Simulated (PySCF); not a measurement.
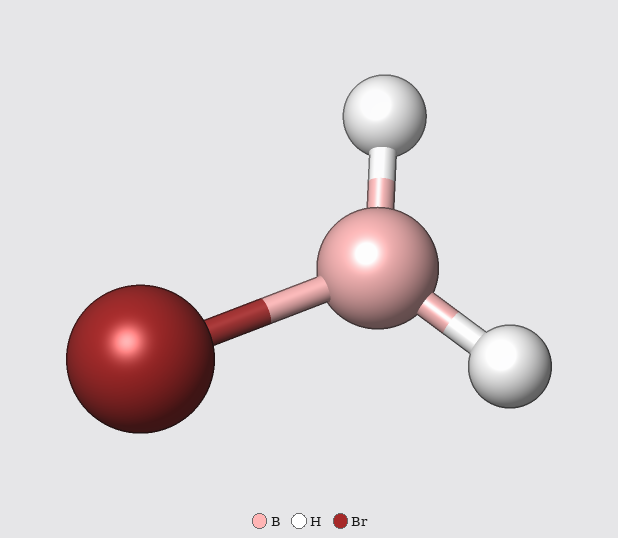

Source: calculation with PySCF.

A ball-and-stick model of a molecule.

Count the atoms of each element.

Answer. BBrH₂, 4 atoms: 1 boron, 1 bromine and 2 hydrogen.

Which point group does it belong to?

Answer. C2v.

Run time: a run of the PBE0-D4/def2-TZVP relaxation behind this (4 atoms in its input) took 14 s of wall time on 4 threads of Arm Neoverse V1. The host was shared, so the time is rough.
